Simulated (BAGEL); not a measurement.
**One shape, several levels: Si5H12 (SMILES [SiH3][Si]([SiH3])([SiH3])[SiH3])**

Wanted: a comparison of 3 runs (B3LYP/6-31G*, PBE0/6-31G*, RI-MP2/6-31G*) of Si5H12. 

The results are computed with BAGEL 1.2.2.

1 further run of the same task is left out (set aside as unsound or not needed).

## Step 1: The system as given

The species is Si5H12 (17 atoms), meant as a singlet with charge 0. SMILES: `[SiH3][Si]([SiH3])([SiH3])[SiH3]`. The coordinates come from a PBE0-D4/def2-TZVP relaxation.

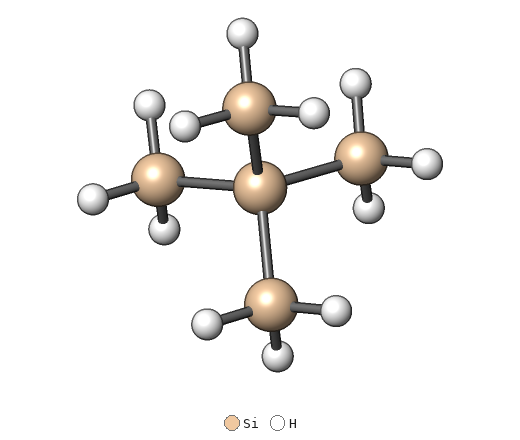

The structure, seen from a chosen angle (silicon light orange, hydrogen white).

## Step 2: A single-point energy at B3LYP/6-31G(d) (density fitting with cc-pvqz-jkfit, spherical functions) (run 1)

Input file job.json:

```json
{ "bagel" : [

{
  "title" : "molecule",
  "basis" : "6-31gs.json",
  "df_basis" : "cc-pvqz-jkfit",
  "angstrom" : true,
  "geometry" : [
    { "atom" : "Si", "xyz" : [      -0.373100,       1.166600,      -1.986100 ] },
    { "atom" : "Si", "xyz" : [      -0.001900,      -0.001100,       0.002500 ] },
    { "atom" : "Si", "xyz" : [       2.215500,       0.293800,       0.674300 ] },
    { "atom" : "Si", "xyz" : [      -0.416100,      -2.274200,      -0.339800 ] },
    { "atom" : "Si", "xyz" : [      -1.431100,       0.812800,       1.661200 ] },
    { "atom" : "H", "xyz" : [      -0.119200,       2.618800,      -1.784800 ] },
    { "atom" : "H", "xyz" : [       0.535400,       0.667300,      -3.053500 ] },
    { "atom" : "H", "xyz" : [      -1.780200,       0.986300,      -2.434900 ] },
    { "atom" : "H", "xyz" : [       2.471100,      -0.440400,       1.942900 ] },
    { "atom" : "H", "xyz" : [       2.498300,       1.738000,       0.893800 ] },
    { "atom" : "H", "xyz" : [       3.142700,      -0.220400,      -0.369500 ] },
    { "atom" : "H", "xyz" : [      -0.165900,      -3.037900,       0.912300 ] },
    { "atom" : "H", "xyz" : [       0.474100,      -2.804800,      -1.407600 ] },
    { "atom" : "H", "xyz" : [      -1.830700,      -2.482700,      -0.751100 ] },
    { "atom" : "H", "xyz" : [      -2.850200,       0.623200,       1.256500 ] },
    { "atom" : "H", "xyz" : [      -1.199600,       0.090200,       2.941100 ] },
    { "atom" : "H", "xyz" : [      -1.188300,       2.264000,       1.882700 ] }
  ]
},

{
  "title" : "ks",
  "xc_func" : "b3lyp"
},

{
  "title" : "print",
  "file" : "orbitals.molden",
  "orbitals" : true
}

]}
```

The basis set 6-31G* is read from a file made from the Basis Set Exchange's data (not shown).

Command:

```sh
$ BAGEL_NUM_THREADS=1 BAGEL job.json > job.out
```

Standard output:

```text
* using 1 threads per process

  ===============================================================
  ===============================================================

  *** Geometry ***

  { "atom" : "Si", "xyz" : [     -0.705057,      2.204554,     -3.753185 ] },
  { "atom" : "Si", "xyz" : [     -0.003590,     -0.002079,      0.004724 ] },
  { "atom" : "Si", "xyz" : [      4.186688,      0.555202,      1.274242 ] },
  { "atom" : "Si", "xyz" : [     -0.786315,     -4.297615,     -0.642129 ] },
  { "atom" : "Si", "xyz" : [     -2.704387,      1.535969,      3.139213 ] },
  { "atom" : "H", "xyz" : [     -0.225255,      4.948815,     -3.372783 ] },
[... 9 lines of this table left out ...]
  { "atom" : "H", "xyz" : [     -2.266915,      0.170453,      5.557874 ] },
  { "atom" : "H", "xyz" : [     -2.245562,      4.278340,      3.557787 ] },

  Number of auxiliary basis functions:     1352

  Since a DF basis is specified, we compute 2- and 3-index integrals:
    o Being stored without compression. Storage requirement is 0.141 GB

  Number of basis functions:      114
  Number of electrons      :       82

    * METHOD: MOLECULE                             2.13

  *** Kohn-Sham DFT ***

    * Removing 33387 points whose weight is below 1.00e-10
    * Grid points: 220015

  === Nuclear Repulsion ===
   497.6853042395

       - DIIS with orbital gradients will be used.

  === KS iteration (b3lyp / 6-31gs.json) ===
      0      -1386.71348928          0.08385301           1.55
      1      -1341.78728393          0.06966483           1.53
      2      -1388.30478479          0.08126944           1.55
      3      -1446.06781612          0.05986220           1.49
      4      -1451.92749068          0.03694467           1.56
      5      -1449.58522768          0.05988427           1.54
[... 12 lines of this table left out ...]
     18      -1454.67725215          0.00000005           1.53
     19      -1454.67725215          0.00000001           1.52
    * SCF iteration converged.

    * Permanent dipole moment:
           (    0.000495,     0.001197,    -0.000251) a.u.

    * METHOD: KS                                  32.27

    * METHOD: PRINT                                0.01

  ===============================================================
```

Wall time 35 s (1 thread of Intel Xeon 6975P-C (Granite Rapids), shared host); peak memory 1.3 GiB.

## Step 3: A single-point energy at PBE0/6-31G(d) (density fitting with cc-pvqz-jkfit, spherical functions) (run 2)

Input file input.json:

```json
{ "bagel": [

{
  "title": "molecule",
  "basis": "6-31gs.json",
  "df_basis": "cc-pvqz-jkfit",
  "angstrom": true,
  "geometry": [
    { "atom": "Si", "xyz": [      -0.373100,       1.166600,      -1.986100 ] },
    { "atom": "Si", "xyz": [      -0.001900,      -0.001100,       0.002500 ] },
    { "atom": "Si", "xyz": [       2.215500,       0.293800,       0.674300 ] },
    { "atom": "Si", "xyz": [      -0.416100,      -2.274200,      -0.339800 ] },
    { "atom": "Si", "xyz": [      -1.431100,       0.812800,       1.661200 ] },
    { "atom": "H", "xyz": [      -0.119200,       2.618800,      -1.784800 ] },
    { "atom": "H", "xyz": [       0.535400,       0.667300,      -3.053500 ] },
    { "atom": "H", "xyz": [      -1.780200,       0.986300,      -2.434900 ] },
    { "atom": "H", "xyz": [       2.471100,      -0.440400,       1.942900 ] },
    { "atom": "H", "xyz": [       2.498300,       1.738000,       0.893800 ] },
    { "atom": "H", "xyz": [       3.142700,      -0.220400,      -0.369500 ] },
    { "atom": "H", "xyz": [      -0.165900,      -3.037900,       0.912300 ] },
    { "atom": "H", "xyz": [       0.474100,      -2.804800,      -1.407600 ] },
    { "atom": "H", "xyz": [      -1.830700,      -2.482700,      -0.751100 ] },
    { "atom": "H", "xyz": [      -2.850200,       0.623200,       1.256500 ] },
    { "atom": "H", "xyz": [      -1.199600,       0.090200,       2.941100 ] },
    { "atom": "H", "xyz": [      -1.188300,       2.264000,       1.882700 ] }
  ]
},

{
  "title": "ks",
  "xc_func": "pbe0",
  "charge": 0
},

{
  "title": "print",
  "file": "orbitals.molden",
  "orbitals": true
}

]}
```

The basis set 6-31G* is read from a file made from the Basis Set Exchange's data (not shown).

Command:

```sh
$ BAGEL_NUM_THREADS=1 BAGEL input.json > input.out
```

Standard output:

```text
* using 1 threads per process

  ===============================================================
  ===============================================================

  *** Geometry ***

  { "atom" : "Si", "xyz" : [     -0.705057,      2.204554,     -3.753185 ] },
  { "atom" : "Si", "xyz" : [     -0.003590,     -0.002079,      0.004724 ] },
  { "atom" : "Si", "xyz" : [      4.186688,      0.555202,      1.274242 ] },
  { "atom" : "Si", "xyz" : [     -0.786315,     -4.297615,     -0.642129 ] },
  { "atom" : "Si", "xyz" : [     -2.704387,      1.535969,      3.139213 ] },
  { "atom" : "H", "xyz" : [     -0.225255,      4.948815,     -3.372783 ] },
[... 9 lines of this table left out ...]
  { "atom" : "H", "xyz" : [     -2.266915,      0.170453,      5.557874 ] },
  { "atom" : "H", "xyz" : [     -2.245562,      4.278340,      3.557787 ] },

  Number of auxiliary basis functions:     1352

  Since a DF basis is specified, we compute 2- and 3-index integrals:
    o Being stored without compression. Storage requirement is 0.141 GB

  Number of basis functions:      114
  Number of electrons      :       82

    * METHOD: MOLECULE                             2.12

  *** Kohn-Sham DFT ***

    * Removing 33387 points whose weight is below 1.00e-10
    * Grid points: 220015

  === Nuclear Repulsion ===
   497.6853042395

       - DIIS with orbital gradients will be used.

  === KS iteration (pbe0 / 6-31gs.json) ===
      0      -1386.13682120          0.08365495           1.57
      1      -1341.69504998          0.06756732           1.57
      2      -1387.98204920          0.08052980           1.53
      3      -1444.56129146          0.06691159           1.55
      4      -1449.62373275          0.05256083           1.51
      5      -1444.09584337          0.08406275           1.56
[... 14 lines of this table left out ...]
     20      -1453.95568569          0.00000003           1.54
     21      -1453.95568569          0.00000001           1.53
    * SCF iteration converged.

    * Permanent dipole moment:
           (    0.000451,     0.001131,    -0.000244) a.u.

    * METHOD: KS                                  35.48

    * METHOD: PRINT                                0.01

  ===============================================================
```

Run time: 38 s. Hardware: 1 thread of Intel Xeon 6975P-C (Granite Rapids), shared host; peak memory 1.3 GiB.

## Step 4: The energy at RI-MP2/6-31G(d) (density fitting with cc-pvqz-jkfit, spherical functions) (run 3)

Input file calc.json:

```json
{ "bagel": [

{
  "title": "molecule",
  "basis": "6-31gs.json",
  "df_basis": "cc-pvqz-jkfit",
  "angstrom": true,
  "geometry": [
    { "atom": "Si", "xyz": [   -0.373100,    1.166600,   -1.986100 ] },
    { "atom": "Si", "xyz": [   -0.001900,   -0.001100,    0.002500 ] },
    { "atom": "Si", "xyz": [    2.215500,    0.293800,    0.674300 ] },
    { "atom": "Si", "xyz": [   -0.416100,   -2.274200,   -0.339800 ] },
    { "atom": "Si", "xyz": [   -1.431100,    0.812800,    1.661200 ] },
    { "atom": "H", "xyz": [   -0.119200,    2.618800,   -1.784800 ] },
    { "atom": "H", "xyz": [    0.535400,    0.667300,   -3.053500 ] },
    { "atom": "H", "xyz": [   -1.780200,    0.986300,   -2.434900 ] },
    { "atom": "H", "xyz": [    2.471100,   -0.440400,    1.942900 ] },
    { "atom": "H", "xyz": [    2.498300,    1.738000,    0.893800 ] },
    { "atom": "H", "xyz": [    3.142700,   -0.220400,   -0.369500 ] },
    { "atom": "H", "xyz": [   -0.165900,   -3.037900,    0.912300 ] },
    { "atom": "H", "xyz": [    0.474100,   -2.804800,   -1.407600 ] },
    { "atom": "H", "xyz": [   -1.830700,   -2.482700,   -0.751100 ] },
    { "atom": "H", "xyz": [   -2.850200,    0.623200,    1.256500 ] },
    { "atom": "H", "xyz": [   -1.199600,    0.090200,    2.941100 ] },
    { "atom": "H", "xyz": [   -1.188300,    2.264000,    1.882700 ] }
  ]
},
{ "title": "hf" },
{ "title": "mp2", "ncore": 25 }

]}
```

The basis set 6-31G* is read from a file made from the Basis Set Exchange's data (not shown).

Command:

```sh
$ BAGEL_NUM_THREADS=1 BAGEL calc.json > calc.out
```

Standard output:

```text
* using 1 threads per process

  ===============================================================
  ===============================================================

  *** Geometry ***

  { "atom" : "Si", "xyz" : [     -0.705057,      2.204554,     -3.753185 ] },
  { "atom" : "Si", "xyz" : [     -0.003590,     -0.002079,      0.004724 ] },
  { "atom" : "Si", "xyz" : [      4.186688,      0.555202,      1.274242 ] },
[... 13 lines of this table left out ...]
  { "atom" : "H", "xyz" : [     -2.245562,      4.278340,      3.557787 ] },

  Number of auxiliary basis functions:     1352

  Since a DF basis is specified, we compute 2- and 3-index integrals:
    o Being stored without compression. Storage requirement is 0.141 GB

  Number of basis functions:      114
  Number of electrons      :       82

    * METHOD: MOLECULE                             2.15

  *** RHF ***

  === Nuclear Repulsion ===
   497.6853042395

      * DIIS with orbital gradients will be used.

  === RHF iteration (6-31gs.json) ===
      0      -1451.44515234          0.00685126           0.60
      1      -1451.53643270          0.00220338           0.62
      2      -1451.54525295          0.00063315           0.59
[... 5 lines of this table left out ...]
      8      -1451.54604819          0.00000001           0.60
    * SCF iteration converged.

    * Permanent dipole moment:
           (    0.000613,     0.001404,    -0.000355) a.u.

    * METHOD: HF                                   6.38

  *** RHF ***

  === Nuclear Repulsion ===
   497.6853042395

      * DIIS with orbital gradients will be used.

  === RHF iteration (6-31gs.json) ===
      0      -1451.54604819          0.00000000           0.60
    * SCF iteration converged.

    * Permanent dipole moment:
           (    0.000614,     0.001404,    -0.000355) a.u.

  === DF-MP2 calculation ===

    * freezing 25 orbitals
    * 3-index integral transformation done
    * assembly done

      MP2 correlation energy:   -0.4022773101      0.22

      MP2 total energy:       -1451.9483254967

    * METHOD: MP2                                  1.47

  ===============================================================
```

It took 11 s on 1 thread of Intel Xeon 6975P-C (Granite Rapids), shared host; peak memory 0.52 GiB.

## Step 5: All runs side by side

| run | level | frozen core orbitals | energy (Eh) | dipole moment (D) | HOMO energy (eV) | LUMO energy (eV) | wall time |
| --- | --- | --- | --- | --- | --- | --- | --- |
| 1 | B3LYP/6-31G* (density fitting with cc-pvqz-jkfit, spherical functions) | – | -1454.677252 | 0.00 | -7.73 | -0.06 | 35 s |
| 2 | PBE0/6-31G* (density fitting with cc-pvqz-jkfit, spherical functions) | – | -1453.955686 | 0.00 | -7.97 | 0.03 | 38 s |
| 3 | RI-MP2/6-31G* (density fitting with cc-pvqz-jkfit, spherical functions) | 25 | -1451.948326 | – | – | – | 11 s |

## Step 6: Summary of results

```
                                           quantity           value
                                run 3: total energy  -1451.94833 Eh
run 3: correlation energy (25 core orbitals frozen)      -402.3 mEh
```

In words: Totals of different functionals can't be ranked against each other. All runs together took 83 s, the longest 38 s.
